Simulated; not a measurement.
**C₃H₅FOS: density, localisation and related maps**

Input

```
crystal:
  periodic: [false, false, false]
  atoms:
    - { symbol: O, position_ang: [2.0877, 0.9918, 0.947] }
    - { symbol: S, position_ang: [1.51, -0.04, 0.0215] }
    - { symbol: C, position_ang: [0.0799, 0.8081, -0.8015] }
    - { symbol: C, position_ang: [-0.8227, -0.374, -0.3981] }
    - { symbol: C, position_ang: [-0.0137, -0.6953, 0.8788] }
    - { symbol: F, position_ang: [0.141, -2.0064, 1.1611] }
    - { symbol: H, position_ang: [-0.1837, 1.7643, -0.3382] }
    - { symbol: H, position_ang: [0.1878, 0.9498, -1.8798] }
    - { symbol: H, position_ang: [-0.8239, -1.1943, -1.1286] }
    - { symbol: H, position_ang: [-1.868, -0.103, -0.217] }
    - { symbol: H, position_ang: [-0.2944, -0.101, 1.7547] }
basis:
  gaussian:
    orbitals: def2-SVP
hamiltonian:
  xc: lc_wpbe
output:
  orbitals: {}
```

Command:

```sh
python energy.py --xc LC-wPBE
```

Method: SCF lc_wpbe, Gaussian basis.

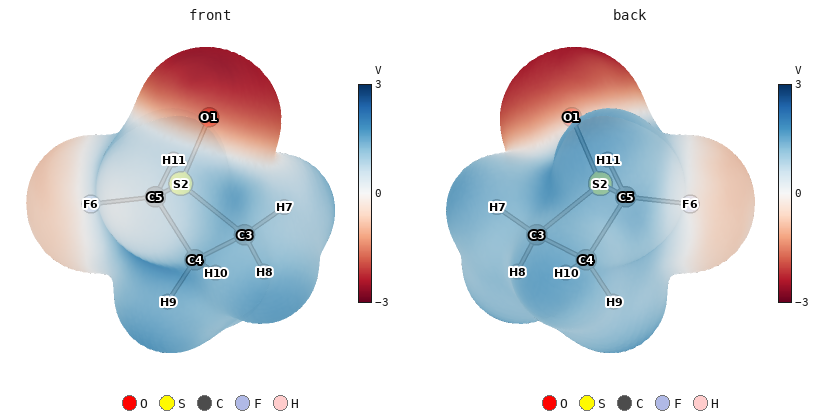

Figure 1. The molecular electrostatic potential painted on the density surface at 0.004 e/bohr³, seen from the front and from behind; the colour scale runs from red (negative) to blue (positive).

**Where is the surface potential most negative and most positive?**

The most negative region (about −2.6 V, or −60 kcal/mol for a unit charge) lies over O1, the most positive (about +1.8 V, or +42 kcal/mol for a unit charge) over the C, H and S atoms. O1 is a likely acceptor of a hydrogen bond.

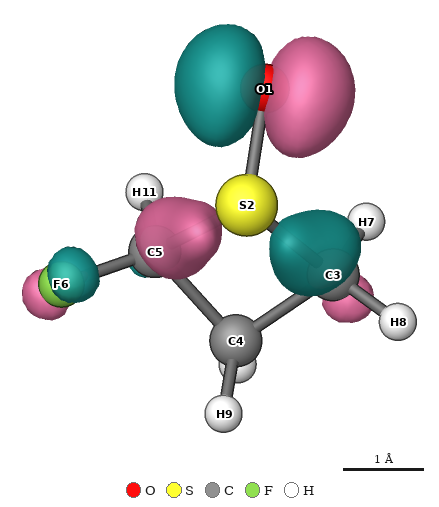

Figure 2. The HOMO−1 at ±0.2 Å⁻³ᐟ² (teal and pink are the two phases), seen at a tilt.

**Describe this orbital and give its energy.**

By Hirshfeld shares it lies mainly on O1 (about 60 %), S2 (about 15 %), C3 (about 10 %) and C5 (about 5 %). Its energy is −10.00 eV.

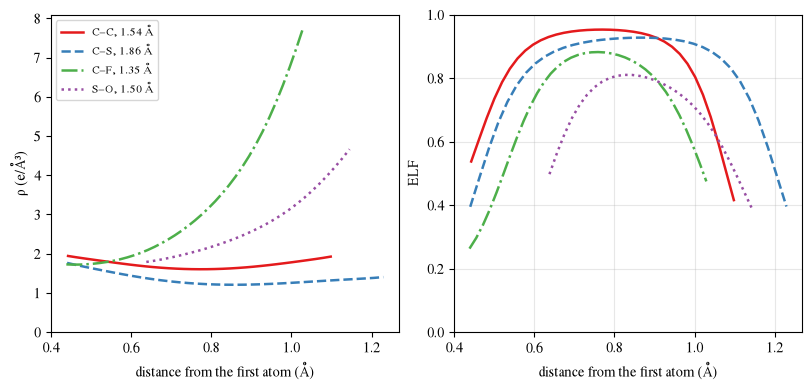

Figure 3. Electron density and ELF along straight lines between neighbouring atoms. The curves leave out the atomic cores.

**What can be read from the curves?**

C–C (1.54 Å): the density is about 1.6 e/Å³ at the midpoint; the ELF peaks at about 0.95 between the atoms: localised, covalent bonding.
C–S (1.86 Å): the density is about 1.2 e/Å³ at the midpoint; the ELF peaks at about 0.95 between the atoms, as expected for localised, covalent bonding.
C–F (1.35 Å): the density is about 2.3 e/Å³ at the midpoint, with its minimum of 1.7 e/Å³ about 0.5 Å from C; the ELF peaks at about 0.90 between the atoms (a polar covalent bond).
S–O (1.50 Å): ρ at the midpoint is about 2 e/Å³; the ELF peaks at about 0.80 between the atoms: a polar covalent bond.

The run behind this (11 atoms in its input) needed 2.3 s on one thread of Intel Xeon 6975P-C (Granite Rapids). The host was shared, and the program was a development build.
